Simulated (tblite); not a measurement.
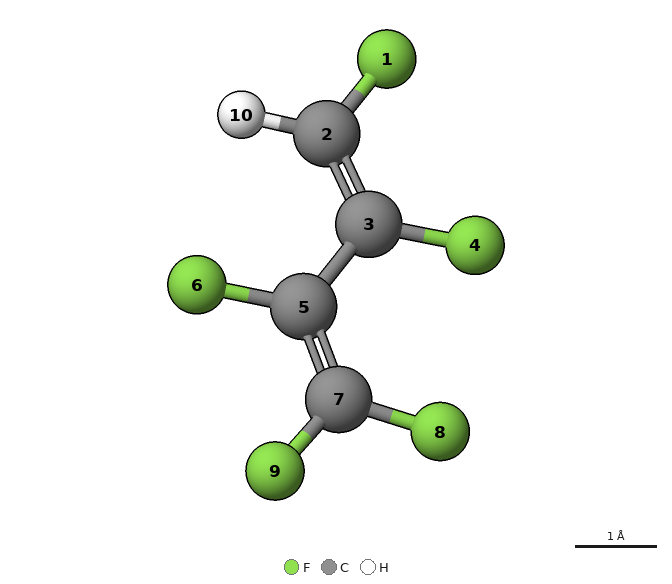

Orthographic view with a scale bar. The geometry was computed by an optimisation with GFN2-xTB. A GFN2-xTB frequency run at this geometry shows a minimum.

Reconstruct the coordinates (Å) as seen: x to the right, y up, z towards the viewer, origin at the mean of the atomic positions.

```xyz
10
C4HF5
F    0.63   2.57  -1.45
C   -0.11   1.65  -0.85
C    0.41   0.53  -0.34
F    1.73   0.27  -0.40
C   -0.39  -0.49   0.32
F   -1.71  -0.22   0.38
C    0.04  -1.64   0.86
F    1.30  -2.03   0.87
F   -0.74  -2.52   1.44
H   -1.16   1.88  -0.82
```

The GFN2-xTB harmonic vibrations run behind this (10 atoms in its input) needed 0.28 s on one thread of Intel Xeon at 2.7 GHz, with a peak memory of 0.18 GiB. The host was shared with other jobs.
